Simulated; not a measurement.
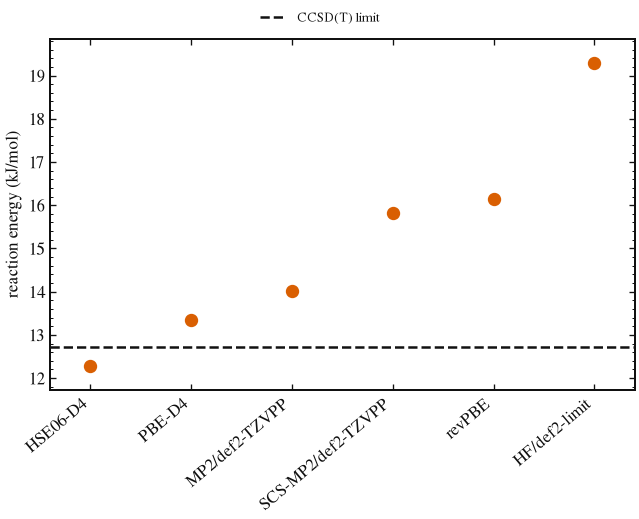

Electronic reaction energy of BSiH₃O₂ (OB1O[SiH2]1) + NH₃ (N) → BSiNH₄O (NB1O[SiH2]1) + H₂O (O) (SMILES in brackets) at several levels (functionals in def2-TZVPP unless a basis is named), isolated molecules at PBE0-D4 triple-zeta geometries, minima by their frequencies, no zero-point or thermal terms. The line is frozen-core CCSD(T) at the basis limit (MP2 extrapolated from triple and quadruple zeta, plus CCSD(T) less MP2 in a smaller set). No dispersion term is added to revPBE. The distance of MP2/def2-TZVPP and SCS-MP2/def2-TZVPP to the limit includes basis error.

What do zero-point energy and temperature add?

Answer. Zero-point change −2.3 kJ/mol; at 298.15 K and 1 bar the CCSD(T) limit plus thermal terms gives an enthalpy of reaction of 11.2 and a free energy of 10.9 kJ/mol (harmonic PBE0-D4 modes, ideal gas).

Give the values.

Answer.
```tsv
level	kJ/mol	less CCSD(T) limit
HSE06-D4	12.3	−0.4
PBE-D4	13.3	0.6
MP2/def2-TZVPP	14.0	1.3
SCS-MP2/def2-TZVPP	15.8	3.1
revPBE	16.1	3.4
HF/def2-limit	19.3	6.6
CCSD(T) limit	12.7	0.0
```
